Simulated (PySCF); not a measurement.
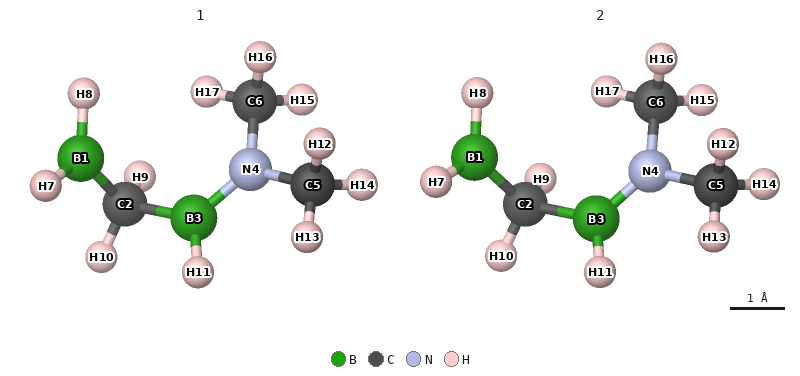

Two geometries of C3H11B2N, drawn at one scale. One is the start of a relaxation, the other its converged end. A ball-and-stick model, seen at a tilt.

These are results of PBE0-D3(BJ)/def2-SVP geometry optimisation, gas phase (PySCF), not measurements. 

Which one is relaxed?

Answer. Structure 1 is the relaxed one. The start comes from GFN2-xTB. Its atoms were then displaced at random by about 0.01 Å. Over 7 geometry steps the energy falls by 5.31 kcal/mol. The atom that moves furthest after the best rigid fit is H7 (0.24 Å). Largest moves by element: H 0.24 Å, B 0.13 Å, C 0.07 Å, N 0.03 Å. Near-neighbour distances that change, for instance: B3–N4 1.345 → 1.399 Å, B1–H7 1.162 → 1.212 Å, N4–C5 1.482 → 1.445 Å, C5–H13 1.070 → 1.097 Å. Among the angles between lasting bonds that change: B1–C2–B3 106.7° → 99.2°, H9–C2–H10 107.3° → 111.6°, B3–N4–C6 128.6° → 125.0°. The run took 55 s on 1 thread of Arm Neoverse V1 (shared host).
